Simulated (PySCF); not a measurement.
**C3H6NSi (SMILES [CH]1N=CC[SiH2]1) (doublet): density, localisation and related maps**

```xyz
11

C     0.4303   -0.0665    1.4508
N    -0.8585    0.2344    1.3740
C    -1.3422    0.3434    0.1734
C    -0.5060   -0.0684   -0.9915
Si    1.2619   -0.1095   -0.2332
H     0.8097   -0.3186    2.4280
H    -2.3368    0.7437    0.0506
H    -0.6810    0.5892   -1.8415
H    -0.7913   -1.0741   -1.3099
H     1.9784   -1.3492   -0.5314
H     2.0410    1.0781   -0.5952
```

Geometry: GFN2-xTB.

These are results of UKS B3LYP, pcH-1 on C H N Si, non-relativistic, mean-field spin-orbit, GIAO in PySCF, not measurements.

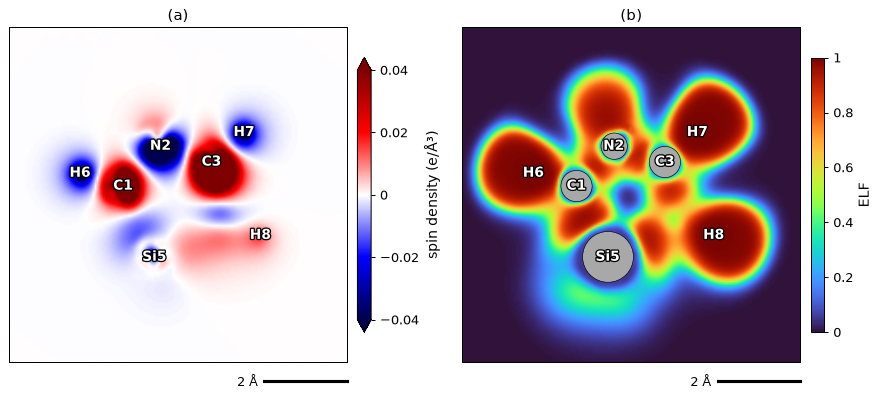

Figure 1. (a) spin density; (b) ELF on the plane of atoms N2, C1 and H6. Grey discs cover the atomic cores in the ELF map.

Q: Read the bonding off the picture.

A: The section cuts through C, N, Si and H sites.
C–N (1.30 Å): the ELF peaks at about 0.90 between the atoms (localised, covalent bonding).
C–Si (1.88 Å): the ELF peaks at about 0.95 between the atoms; localised, covalent bonding.
C–H (1.08 Å): the ELF climbs to about 1 towards the hydrogen, as it does in any bond to H (a covalent bond by its length).
The ELF also peaks beside N2, away from the bonds: non-bonding electrons, paired or unpaired.
The unpaired spin (1 electron) lies mostly on C1 (about 0.4) and C3 (about 0.4), in electrons by Hirshfeld's partition.

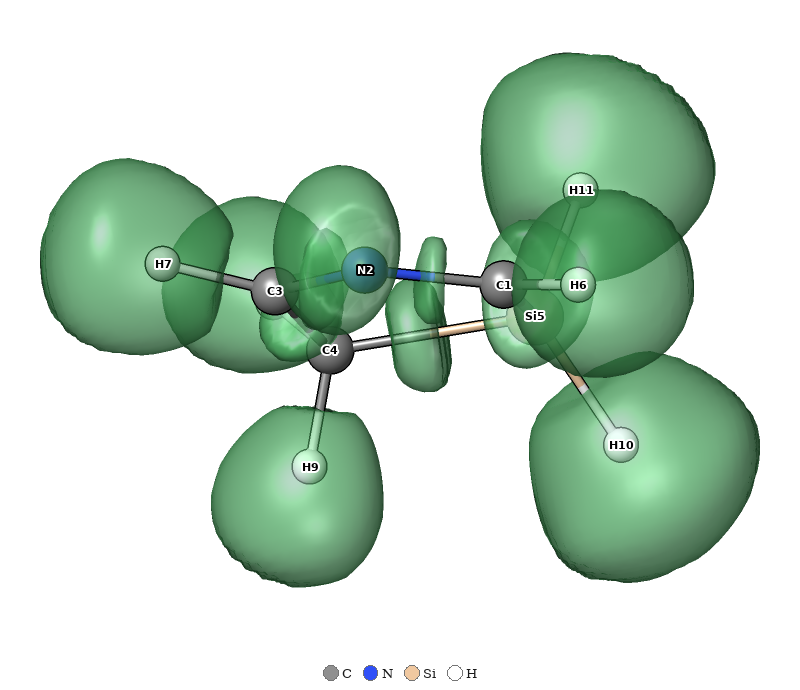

Figure 2. Isosurface of the electron localisation function at 0.85 (green), seen from one side. Only the valence region is drawn (cores and ρ < 0.01 e/Å³ removed).

Q: Where are the electrons localised?

A: The ELF exceeds this value in one region between bonded C–C atoms (shared pairs), two regions between bonded C–N atoms (shared pairs), two regions between bonded C–Si atoms (shared pairs), six regions around hydrogen nuclei and one lobe on N, pointing away from the bonds (non-bonding electrons). Along the contacts the grid gives the following. C–C (1.49 Å): the ELF peaks at about 0.95 between the atoms (a covalent bond).

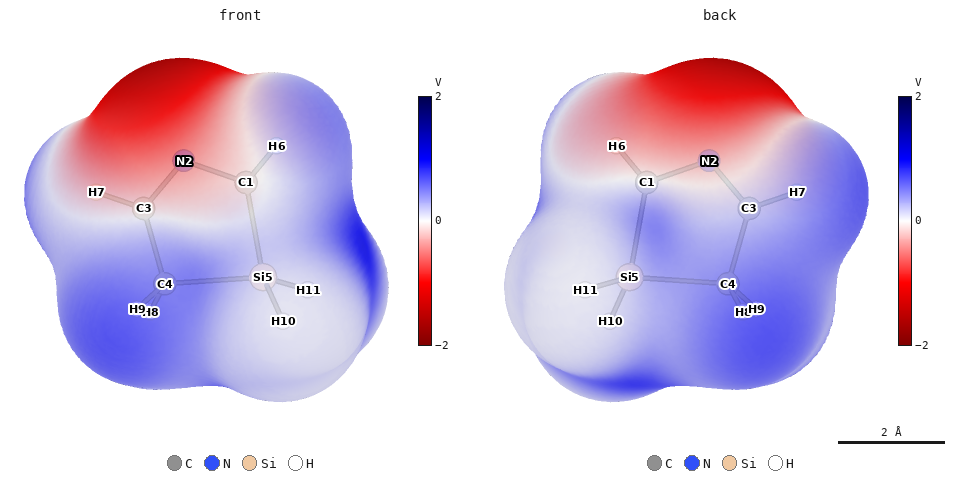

Figure 3. The electrostatic potential painted on the density surface at 0.001 e/bohr³, seen from the front and from behind; the colour scale runs from red (negative) to blue (positive).

Q: Describe the electrostatic potential map.

A: The most negative region (about −1.6 V) lies over N2, the most positive (about +1.0 V) over Si5. N2 is a likely acceptor of a hydrogen bond.

Time and hardware: the PySCF run behind this (11 atoms in its input) took 28 s on one thread of Arm Neoverse V2, with a peak memory of 0.77 GiB. The host was shared with other jobs, which can slow a run.
